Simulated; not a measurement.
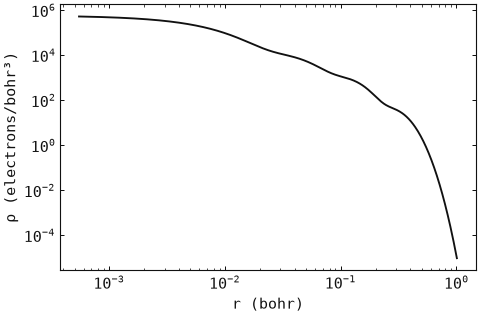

The U⁵⁶⁺ ion in the configuration [Kr]. Level of theory: non-relativistic Kohn-Sham, r2SCAN, spin-polarised, spherical densities, point nucleus. Computed with the in-house radial solver.

The plot shows the electron density ρ(r) on a logarithmic scale.

Question: What does the plot show?

Answer: The density falls from 510000 electrons/bohr³ at the inner end (r = 0.00055 bohr) to 0.001 at r = 0.830 bohr, a common measure of the size of an atom or ion. At the nucleus d ln ρ/dr is −180 per bohr, near the cusp value −2Z = −184. The steps in the slope mark the shells; the radial density has its minima at 0.021 and 0.085 bohr.

Run time: the run behind this took 0.22 s of wall time on one thread (processor not recorded).
